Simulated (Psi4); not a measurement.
# M06-2X/def2-TZVPP (core potential) run of TlCl (SMILES [Cl][Tl])

What is the vertical singlet–triplet gap of TlCl at M06-2X/def2-TZVPP (core potential)? 

The calculation is run with Psi4 1.11.

1 further run of the same task is left out (set aside as unsound or not needed).

## (1) Starting point

TlCl has 2 atoms, charge 0, and is taken as a singlet. As SMILES, `[Cl][Tl]`. The bond length is the measured one.

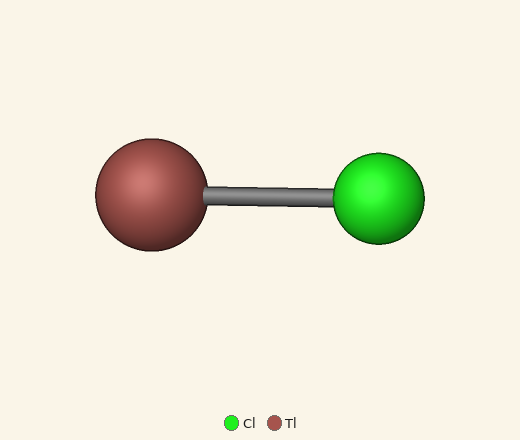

Viewed from a chosen angle; chlorine green, thallium brown.

## (2) Energy and gradient at M06-2X/def2-TZVPP (core potential)

Input file run.py:

```python
import psi4

psi4.set_memory(1600000000)
psi4.set_num_threads(1)
psi4.core.set_output_file('run.log', False)

m = psi4.geometry("""
0 1
Cl     0.000000     0.000000     0.000000
Tl     0.000000     0.000000     2.484826
units angstrom
symmetry c1
no_reorient
no_com
""")

psi4.set_options({
    'basis': 'def2-TZVPP',
    'puream': True,
    'e_convergence': 1e-09,
    'd_convergence': 1e-08,
    'scf_type': 'pk',
    'dft_radial_points': 99,
    'dft_spherical_points': 590,
})

energy_value, wavefunction = psi4.gradient('m06-2x', molecule=m, return_wfn=True)
psi4.oeprop(wavefunction, 'QUADRUPOLE', 'DIPOLE', 'LOWDIN_CHARGES', title='M06-2X')
print('gradient / Eh bohr^-1')
print(energy_value.np.round(6))
print(f'energy = {wavefunction.energy():.10f} Eh')
```

Started as:

```console
$ python run.py
```

run.log:

```text
[...]
    !!!  WARNING: ECP capability is in beta. Please check occupations closely.  !!!
[...]
  Running in c1 symmetry.
[...]
  Nuclear repulsion =   76.027965020162384
[...]
  Multiplicity = 1
[...]
  Nalpha       = 19
  Nbeta        = 19
[...]
    Number of basis functions: 92
[...]
   @RKS iter   1:  -632.57909373735617   -9.43945e-01   5.24565e-03 DIIS/ADIIS
[...]
   @RKS iter  11:  -632.67678575301329   -1.81899e-12   1.88876e-09 DIIS
[...]
    Orbital Energies [Eh]
    ---------------------
    Doubly Occupied:
       1A   -102.568974     2A     -9.732374     3A     -7.451640
       4A     -7.450514     5A     -7.450514     6A     -5.215808
       7A     -3.155106     8A     -3.155106     9A     -3.148342
      10A     -0.846448    11A     -0.749122    12A     -0.749122
      13A     -0.743422    14A     -0.743422    15A     -0.735990
      16A     -0.457458    17A     -0.335304    18A     -0.335304
      19A     -0.311656
[...]
  @RKS Final Energy:  -632.67678575301329
   => Energetics <=
    Nuclear Repulsion Energy =             76.0279650201623838
    One-Electron Energy =               -1090.0180107201813371
    Two-Electron Energy =                 402.0137601398564016
    DFT Exchange-Correlation Energy =     -20.7005001928508143
    Empirical Dispersion Energy =           0.0000000000000000
    VV10 Nonlocal Energy =                  0.0000000000000000
    Total Energy =                       -632.6767857530132915
[...]
  -Total Gradient:
     Atom            X                  Y                   Z
    ------   -----------------  -----------------  -----------------
       1       -0.000000000073     0.000000000005     0.008213732780
       2        0.000000000073    -0.000000000005    -0.005730370524
[...]
 Multipole Moments:
 ------------------------------------------------------------------------------------
     Multipole            Electronic (a.u.)      Nuclear  (a.u.)        Total (a.u.)
 ------------------------------------------------------------------------------------
 L = 1.  Multiply by 2.5417464519 to convert [e a0] to [Debye]
 Dipole X            :         -0.0000000            0.0000000           -0.0000000
 Dipole Y            :          0.0000000            0.0000000            0.0000000
 Dipole Z            :        -96.7611433           98.6084528            1.8473095
 Magnitude           :                                                    1.8473095
 L = 2.  Multiply by 1.3450342976 to convert [e a0^2] to [Debye ang]
 Quadrupole XX       :        -27.1686461            0.0000000          -27.1686461
 Quadrupole XY       :          0.0000000            0.0000000            0.0000000
[...]
```

Standard output:

```text
gradient / Eh bohr^-1
[[-0.        0.        0.008214]
 [ 0.       -0.       -0.00573 ]]
energy = -632.6767857530 Eh
```

Wall time 11 s (1 thread of Intel Xeon 6975P-C (Granite Rapids), shared host); peak memory 0.91 GiB.

## (3) The triplet: a single-point energy at UM06-2X/def2-TZVPP (core potential)

Input file cltl.py:

```python
import psi4

psi4.set_memory(1600000000)
psi4.set_num_threads(1)
psi4.core.set_output_file('run.log', False)

mol = psi4.geometry("""
0 3
Cl     0.00000000     0.00000000     0.00000000
Tl     0.00000000     0.00000000     4.69564061
units au
symmetry c1
no_reorient
no_com
""")

options = {'basis': 'def2-TZVPP', 'reference': 'uks', 'puream': True, 'e_convergence': 1e-09, 'd_convergence': 1e-08, 'scf_type': 'pk', 'dft_radial_points': 99, 'dft_spherical_points': 590, 'maxiter': 100}
psi4.set_options(options)

e, wfn = psi4.energy('m06-2x', return_wfn=True)
psi4.oeprop(wfn, 'DIPOLE', 'MAYER_INDICES', 'LOWDIN_CHARGES')
print(f'm06-2x energy: {e:.10f} Eh')
```

Started as:

```console
$ python cltl.py
```

run.log:

```text
[...]
    !!!  WARNING: ECP capability is in beta. Please check occupations closely.  !!!
[...]
  Running in c1 symmetry.
[...]
  Nuclear repulsion =   76.027965010720877
[...]
  Multiplicity = 3
[...]
  Nalpha       = 20
  Nbeta        = 18
[...]
    Number of basis functions: 92
[...]
   @UKS iter   1:  -632.44897081513955   -8.18703e-01   4.70830e-03 DIIS/ADIIS
[...]
   @UKS iter  16:  -632.53045277093304   -5.79803e-12   5.81814e-09 DIIS
[...]
   @S^2 Observed:                2.014449119E+00
[...]
    Orbital Energies [Eh]
    ---------------------
    Alpha Occupied:
       1A   -102.657275     2A     -9.816049     3A     -7.545109
       4A     -7.532956     5A     -7.532897     6A     -5.232044
       7A     -3.171957     8A     -3.171016     9A     -3.161940
      10A     -0.924067    11A     -0.767133    12A     -0.766664
      13A     -0.760513    14A     -0.759792    15A     -0.757858
      16A     -0.515315    17A     -0.402226    18A     -0.401130
      19A     -0.390474    20A     -0.174756
    Alpha Virtual:
      21A     -0.046173    22A      0.009255    23A      0.085642
      24A      0.101590    25A      0.105687    26A      0.172530
[...]
  @UKS Final Energy:  -632.53045277093304
   => Energetics <=
    Nuclear Repulsion Energy =             76.0279650107208766
    One-Electron Energy =               -1088.3674829215724458
    Two-Electron Energy =                 400.4708879292176675
    DFT Exchange-Correlation Energy =     -20.6618227892991051
    Empirical Dispersion Energy =           0.0000000000000000
    VV10 Nonlocal Energy =                  0.0000000000000000
    Total Energy =                       -632.5304527709329250
[...]
 Multipole Moments:
 ------------------------------------------------------------------------------------
     Multipole            Electronic (a.u.)      Nuclear  (a.u.)        Total (a.u.)
 ------------------------------------------------------------------------------------
 L = 1.  Multiply by 2.5417464519 to convert [e a0] to [Debye]
 Dipole X            :          0.0000001            0.0000000            0.0000001
 Dipole Y            :         -0.0000000            0.0000000           -0.0000000
 Dipole Z            :        -97.8487919           98.6084528            0.7596609
 Magnitude           :                                                    0.7596609
[...]
```

The script printed:

```text
m06-2x energy: -632.5304527709 Eh
```

It took 12 s on 1 thread of Intel Xeon 6975P-C (Granite Rapids), shared host; peak memory 0.91 GiB.

## (4) Summary of results

At M06-2X/def2-TZVPP (core potential):

| quantity | value |
| --- | --- |
| singlet: total energy | -632.67679 Eh |
| singlet: dipole moment | 4.70 D |
| singlet: HOMO energy | -8.48 eV |
| singlet: LUMO energy | -1.10 eV |
| singlet: HOMO–LUMO gap | 7.38 eV |
| triplet: total energy | -632.53045 Eh |
| triplet: dipole moment | 1.93 D |
| triplet: HOMO energy (highest over α and β) | -4.76 eV |
| triplet: ⟨S²⟩ | 2.014 |
| vertical energy of the triplet above the singlet | 3.982 eV |

In words: At this shape the triplet lies 3.98 eV (384 kJ/mol) above the singlet.
